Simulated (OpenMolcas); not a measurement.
# NH (imidogen): ROHF/6-31G(d) (spherical functions)

We compute the energy of NH (imidogen). 

The results are computed with OpenMolcas 26.06.

### 1 The structure to begin with

NH has 2 atoms, charge 0, and is taken as a triplet. As SMILES, `[NH]`. The N1–H2 distance was set to 2.591 Å, away from the relaxed value.

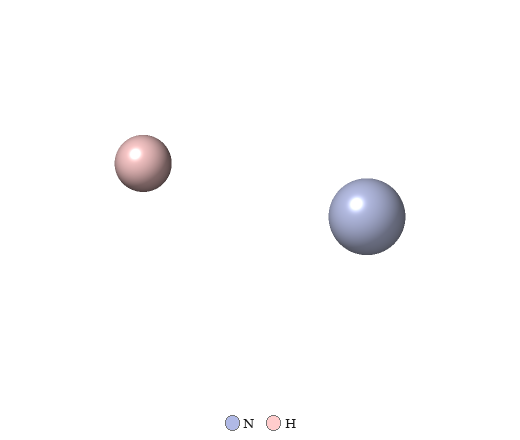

The structure, seen from a chosen angle (nitrogen light blue, hydrogen pink).

### 2 A single-point energy at ROHF/6-31G(d) (spherical functions)

Contents of step1.input:

```
&GATEWAY
  BasLib
  $CurrDir
  Coord
  2
  angstrom
  N        0.000000       0.000000      -1.554290
  H        0.000000       0.000000       1.036210
  Basis
  6-31Gs
  Group
  NoSym

&SEWARD

&SCF
  UHF
  Spin
  3
  PrOrbitals
  1 1

&RASSCF
  FileOrb
  $Project.UnaOrb
  Spin
  3
  Nactel
  2 0 0
  Inactive
  3
  Ras2
  2
  OutOrbitals
  Canonical
  OrbListing
  Nothing
```

The basis set 6-31G* is read from a file made from the Basis Set Exchange's data (not shown).

On the command line:

```bash
$ export MOLCAS_MEM=1860
$ pymolcas step1.input > step1.log
```

Log:

```text
--- Start Module: gateway ---
[...]
--- Stop Module: gateway /rc=_RC_ALL_IS_WELL_ ---
[...]
      Basis functions           16
[...]
--- Start Module: scf ---
[...]
       Convergence after  14 Iterations
[...]
::    Total SCF energy                                -54.8832466464
[...]
      Total spin, S                                     1.2983617372
[...]
--- Stop Module: scf /rc=_RC_ALL_IS_WELL_ ---
--- Start Module: rasscf ---
[...]
      Number of active orbitals                  2
[...]
      Spin quantum number                      1.0
[...]
      Active orbitals                            2
[...]
      Number of CSFs                             1
[...]
      Number of root(s) required                 1
[...]
      Convergence after 11 iterations
[...]
      printout of CI-coefficients larger than  0.05 for root  1
      energy=     -54.700411
      conf/sym  11     Coeff  Weight
             1  uu   1.00000 1.00000
      Natural orbitals and occupation numbers for root  1
      sym 1:   1.000000   1.000000
      ************************************************************************************************************************
      *                                                    Final results                                                     *
[...]
::    RASSCF root number  1 Total energy:    -54.70041118
[...]
      Total electronic charge=    8.000000
      Total            charge=   -0.000000
[...]
      Dipole Moment (debye):
      Origin of the operator (angstrom)=    0.0000    0.0000   -1.3804
                   X= -5.9246E-14               Y= -3.4023E-13               Z= -1.1679E-01           Total=  1.1679E-01
      Quadrupole Moment (debye*angstrom):
[...]
--- Stop Module: rasscf /rc=_RC_ALL_IS_WELL_ ---
[...]
```

It took 2.3 s on 1 thread of Arm Neoverse V1, shared host; peak memory 0.37 GiB.

### 3 What came out

Level: ROHF/6-31G* (spherical functions).

| quantity | value |
| --- | --- |
| total energy | -54.70041 Eh |
| dipole moment | 0.12 D |

In words: The run may have ended on a state above the lowest.
